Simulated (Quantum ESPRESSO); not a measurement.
# Energy and gap at +3 % biaxial strain: Ga2S2, 1 layer

Method. Quantum ESPRESSO 7.5 driven by ASE, PBE, GBRV ultrasoft, ESM (bc1); atomic heights clamped; cell area 11.403 Å² at zero strain.

```tsv
strain (%)	energy (meV a cell)	gap on the mesh (eV)
−3	96.92	2.635
−1.5	23.75	2.556
0	0.00	2.363
+1.5	19.62	2.095
```

**Question.** What are energy and gap at +3 %, and how stiff is the sheet?

**Worked estimate.** About zero, E'' = (23.75 + 19.62 − 2 × 0.00)/1.5² = 19.28 meV per %² and E' = (19.62 − 23.75)/3 = −1.38 meV per %. With E = A K ε², where K = (C11 + C22)/2 + C12 (C11 + C12 for a hexagonal sheet), K = 19.28 × 10/(2 × 11.403) × 16.02 = 135 N/m. The parabola gives E(+3 %) = 0.00 + 3 × (−1.38) + 4.5 × 19.28 = 82.6 meV. Continuing the last slope, the gap is 2 × 2.095 − 2.363 = 1.827 eV.

What the calculation gave: E = 77.1 meV and the gap 1.849 eV. The parabola misses by +5.5 meV, too high, since bonds soften under tension. The gap's line misses by −0.022 eV.

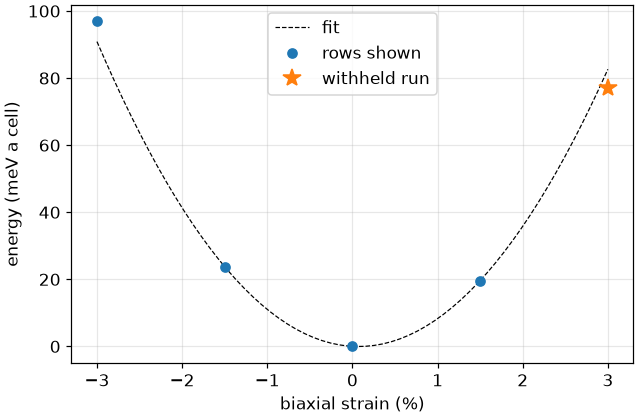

The rows shown, the fit and the withheld run.

**Limits.** Clamped heights stiffen sheets with several planes. Semilocal gap, no spin-orbit coupling.

The run (Quantum ESPRESSO, whole script of 5 runs, PBE, GaS, k-mesh 12×12×1, cutoff 40 Ry) took 8.2 min on 2 MPI ranks of Arm Neoverse V1, shared host.

[Logs are printed without paths, hosts, clocks, repeated set-up lines and the standing remarks that a program may print on its own settings, such as how far it seeks lower states.]
